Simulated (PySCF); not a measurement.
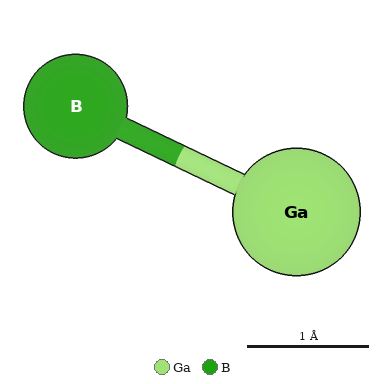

A diatomic species, drawn at its M06-2X/def2-SVPD (UKS) bond length. The species has charge −1 and is a spin quartet. Singly occupied orbitals: π↑↑ σ↑. Program: PySCF 2.14.0; Ga def2-SVPD, B def2-SVPD; non-relativistic.

Give the equilibrium distance, the harmonic wavenumber and the dissociation energy to ground-configuration atoms with B2PLYP/def2-SVPD (UKS); CCSD(T)/def2-SVPD (UHF); HSE06/def2-SVPD (UKS); M06-2X/def2-SVPD (UKS); MP2/def2-SVPD (UHF); PBE/def2-SVPD (UKS); SCS-MP2/def2-SVPD (UHF); r2SCAN/def2-SVPD (UKS).

The species is GaB(-).

```
                  level  r_e (Å)  ω_e (cm⁻¹)  D_e (eV)
 B2PLYP/def2-SVPD (UKS)    2.065         551      3.47
CCSD(T)/def2-SVPD (UHF)    2.073         550      3.32
  HSE06/def2-SVPD (UKS)    2.058         556      3.71
 M06-2X/def2-SVPD (UKS)    2.068         557      3.53
    MP2/def2-SVPD (UHF)    2.061         555      3.40
    PBE/def2-SVPD (UKS)    2.075         529      3.93
SCS-MP2/def2-SVPD (UHF)    2.061         561      3.04
 r2SCAN/def2-SVPD (UKS)    2.055         557      3.86
```
